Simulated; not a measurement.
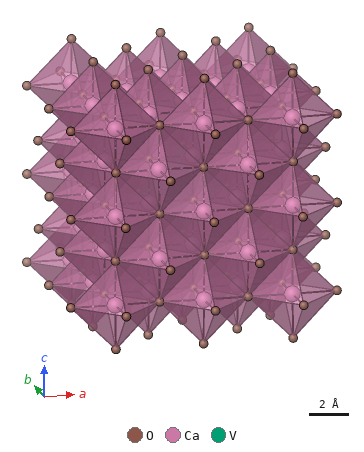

A defect cell of composition O₃₂Ca₃₁V, before the relaxation. Style: polyhedral. Shown: the cell of the calculation, slightly off an axis.

All numbers below come from an electronic-structure code, DFT, PBEsol, PAW, plane waves.

Settings: plane-wave cutoff 420 eV; k-point mesh 1 × 1 × 1; mesh shifted by (0.25, 0.25, 0.25); collinear spin; atoms relaxed in a fixed cell; force threshold 0.03 eV/Å; at most 80 steps.

```xyz
64
Lattice="9.5352 0.0000 0.0000 0.0000 9.5352 0.0000 0.0000 0.0000 9.5352" Properties=species:S:1:pos:R:3 pbc="T T T"
O     2.3820    9.5251    0.0206
O     2.3902    9.5120    4.7720
O     2.4243    4.7433    0.0289
O     2.3901    4.7491    4.7692
O     7.1492    0.0190    9.5219
O     7.1523    0.0027    4.7540
O     7.1441    4.7565    9.5113
O     7.1641    4.7527    4.7669
O     9.5216    2.3697    0.0114
O     0.0225    2.3883    4.7946
O     0.0026    7.1350    9.5239
O     9.5012    7.1377    4.7666
O     4.7812    2.4152    0.0290
O     4.7751    2.3564    4.7758
O     4.7991    7.1571    9.5191
O     4.7352    7.1691    4.7666
O     0.0087    0.0011    2.3682
O     0.0209    9.4816    7.1459
O     9.5254    4.7541    2.3620
O     9.5148    4.7826    7.1311
O     4.7949    9.5258    2.3933
O     4.7489    0.0039    7.1338
O     4.7953    4.7516    2.4113
O     4.7859    4.7454    7.1840
O     2.3657    2.4164    2.3921
O     2.3625    2.3736    7.1519
O     2.3723    7.1409    2.3422
O     2.3756    7.1172    7.1470
O     7.1578    2.3824    2.4010
O     7.1575    2.4139    7.1675
O     7.1802    7.1491    2.4022
O     7.1527    7.1485    7.1784
Ca    9.5235    9.5346    9.5216
Ca    0.0271    0.0073    4.7708
Ca    9.5173    4.7572    0.0119
Ca    9.5270    4.7724    4.7814
Ca    4.7669    0.0022    9.5076
Ca    4.7683    0.0029    4.7513
Ca    4.7719    4.7720    9.5319
Ca    2.4027    2.3766    9.5244
Ca    2.4109    2.3364    4.7664
Ca    2.3940    7.1596    0.0007
Ca    2.4150    7.1482    4.7444
Ca    7.1578    2.3761    9.5159
Ca    7.1299    2.3809    4.7541
Ca    7.1523    7.1729    0.0081
Ca    7.1263    7.1328    4.7570
Ca    2.3791    9.5110    2.3493
Ca    2.3351    0.0302    7.1570
Ca    2.3846    4.8059    2.4093
Ca    2.3975    4.7611    7.1848
Ca    7.1553    0.0119    2.3776
Ca    7.1396    9.5345    7.1192
Ca    7.1308    4.7650    2.3607
Ca    7.1426    4.7721    7.1332
Ca    0.0325    2.3718    2.3570
Ca    0.0300    2.4033    7.1647
Ca    0.0052    7.1486    2.3761
Ca    0.0454    7.1412    7.1490
Ca    4.7478    2.3833    2.3771
Ca    4.7656    2.3928    7.1480
Ca    4.7628    7.1428    2.3768
Ca    4.7676    7.1971    7.1318
V     4.7284    4.7972    4.7620
```

Predict the outcome.

Answer. After 3 geometry steps the energy has fallen by 0.591 eV per cell of the calculation. Largest force component: 0.9 eV/Å at the start, 0.0039 eV/Å at the end. The atom that moves furthest is O24 (0.15 Å roughly along −c). By element the largest moves are O 0.15 Å, Ca 0.08 Å, V 0.05 Å. The cell stays as it was. Among the contacts that change: O14–V64 2.441 → 2.271 Å, O24–V64 2.423 → 2.271 Å, O14–Ca38 2.354 → 2.497 Å, O8–Ca36 2.363 → 2.496 Å. Among the angles between lasting bonds that change: O8–Ca47–O16 91.8° → 85.9°, O4–Ca43–O16 91.1° → 85.9°, Ca47–O8–V64 88.0° → 92.1°. The run took 5.4 s on 1 × NVIDIA GB200 with 8 threads of Arm Neoverse-V2, peak memory 1.9 GiB.

Step by step:

| step | E − E(0), meV/atom | largest force component, eV/Å |
| --- | --- | --- |
| 0 | 0.00 | 0.8971 |
| 1 | -2.55 | 0.5791 |
| 2 | -9.22 | 0.0697 |
| 3 | -9.24 | 0.0039 |

After the run, drawn alike:

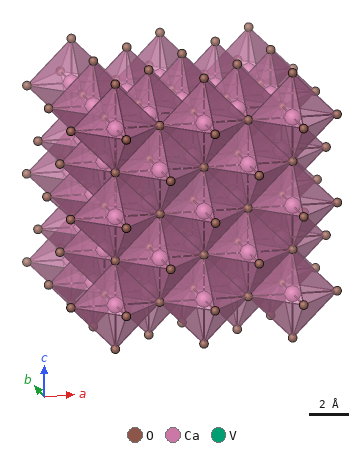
